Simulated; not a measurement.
# Ta₄N₃O (cell with a defect): what the fields show

```
CELL_PARAMETERS angstrom
-4.44053 4.36817 4.44053
4.50088 -4.36817 4.50088
4.44053 4.36817 -4.44053
ATOMIC_POSITIONS crystal
Ta 0.01756 0.28254 0.76498
Ta 0.99555 0.49891 0.51655
Ta 0.02028 0.79056 0.27028
Ta 0.25599 0.98483 0.72908
Ta 0.97885 0.98483 0.00575
Ta 0.24527 0.24053 0.49527
Ta 0.26655 0.49891 0.24555
Ta 0.51006 0.77012 0.76006
Ta 0.25184 0.74335 0.99150
Ta 0.47908 0.98483 0.50599
Ta 0.51498 0.28254 0.26756
Ta 0.75336 0.49891 0.73236
Ta 0.48236 0.49891 0.00336
Ta 0.74150 0.74335 0.50184
Ta 0.75575 0.98483 0.22885
Ta 0.73206 0.21412 0.98206
N 0.51084 0.77167 0.26084
N 0.49315 0.01040 0.01725
N 0.51059 0.26591 0.76059
N 0.49135 0.50918 0.51783
N 0.73606 0.71685 0.98606
N 0.76725 0.01040 0.74315
N 0.00532 0.26591 0.25532
N 0.01084 0.77167 0.76084
N 0.26776 0.01211 0.24434
N 0.99434 0.01211 0.51776
N 0.26783 0.50918 0.74135
N 0.23078 0.71685 0.48078
O 0.77597 0.51081 0.23484
O 0.72601 0.20203 0.47601
O 0.98484 0.51081 0.02597
O 0.22601 0.20203 0.97601
```

All numbers below come from an electronic-structure code, DFT PBE, scalar-relativistic, plane waves, PAW.

In a PAW calculation such maps are meaningful between the atoms, not at the nuclei.

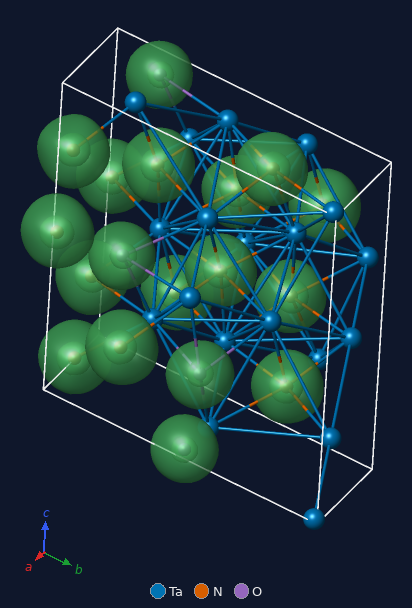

Figure 1. Isosurface of the electron localisation function at 0.65 (green), seen slightly off an axis. Core shells and regions of very low density are left out. Sticks mark near contacts.

Identify the bonds, lone pairs and shells in this picture.

Answer. The surface consists of twelve regions wrapped around N (the valence shell of each) and four regions wrapped around O (the valence shell of each), counted in one cell of 32 atoms. Regions shared between cells count once. Profiles from the grid: Ta–N (2.15 Å): the ELF peaks at about 0.80 in the valence shell of N, 0.6 Å from its nucleus, and is about 0.20 at the midpoint (no shared electron pair shows on this line). Ta–O (2.21 Å): the ELF peaks at about 0.85 in the valence shell of O, 0.6 Å from its nucleus, and drops to about 0.10 between the two atoms (no localised pair shows between them).

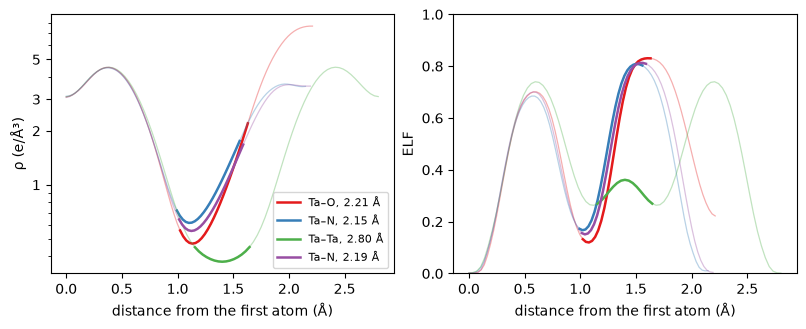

Figure 2. Valence charge density (pseudo) and electron localisation function along straight lines between neighbouring atoms. Thin, pale parts lie inside the atomic spheres.

Compare the contacts.

Answer. Ta–O (2.21 Å): ρ is about 0.47 e/Å³ halfway; the ELF peaks at about 0.85 in the valence shell of O, 0.6 Å from its nucleus, and drops to about 0.10 between the two atoms: no localised pair shows between them.
Ta–N (2.15 Å): ρ is about 0.62 e/Å³ halfway; the ELF peaks at about 0.80 in the valence shell of N, 0.6 Å from its nucleus, and is about 0.20 at the midpoint; no shared electron pair shows on this line.
Ta–Ta (2.80 Å): the density is about 0.37 e/Å³ at the midpoint; the ELF is about 0.35 at the midpoint.
Ta–N (2.19 Å): the density is about 0.56 e/Å³ at the midpoint; the ELF peaks at about 0.80 in the valence shell of N, 0.6 Å from its nucleus, and is about 0.15 at the midpoint (no localised pair shows between them).

Does the calculation give a band gap?

Answer. It is gapless in this calculation (a metal or semimetal).

Cost: the PBE cell relaxation behind this (32 atoms in its input) took 16 min of wall time on 8 threads of AMD EPYC 7R13 (Zen 3), with a peak memory of 4 GiB. Launch command: `dft run input.yaml --threads 8 --pin off --max-ram 14336MiB --backend cpu --events-out ev --progress --plain --runs-dir out`. The host was shared with other jobs. The program was a development build.
